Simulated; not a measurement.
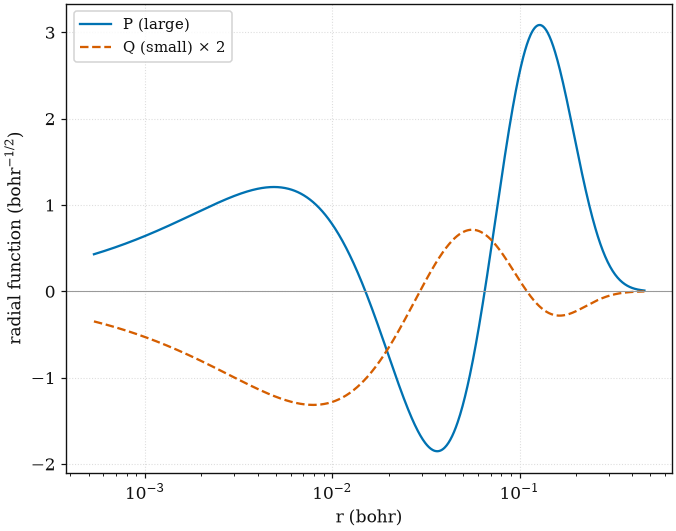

The Pu⁷⁶⁺ ion; electrons: [Ar]. Method: Dirac Kohn-Sham, PBE, spin-unpolarised, spherical densities, point nucleus; computed with the in-house radial solver.

```
Z 94
configuration [Ar] 4s0 3d0
relativity Dirac
functional pbe,pbe
spin unpolarised
j_filling average
nucleus point
c 137.035999084
```

Launched within a batch that task.json describes:
```bash
python run_ks.py task.json out
```

The plot shows the large and small radial components of the 3s1/2 spinor.

> Describe it and give its main numbers.

The spinor has κ = −1: the large component has l = 0 and 2 radial nodes (r = 0.0150 and 0.0652 bohr), the small one has l = 1. The small component carries 1.2 % of the norm; ⟨r⟩ = 0.135 bohr and the eigenvalue is −11.60 keV.

Time and hardware: the run behind this took 0.1 s of wall time on one thread of Arm Neoverse N1. The host was shared, so the time is rough.
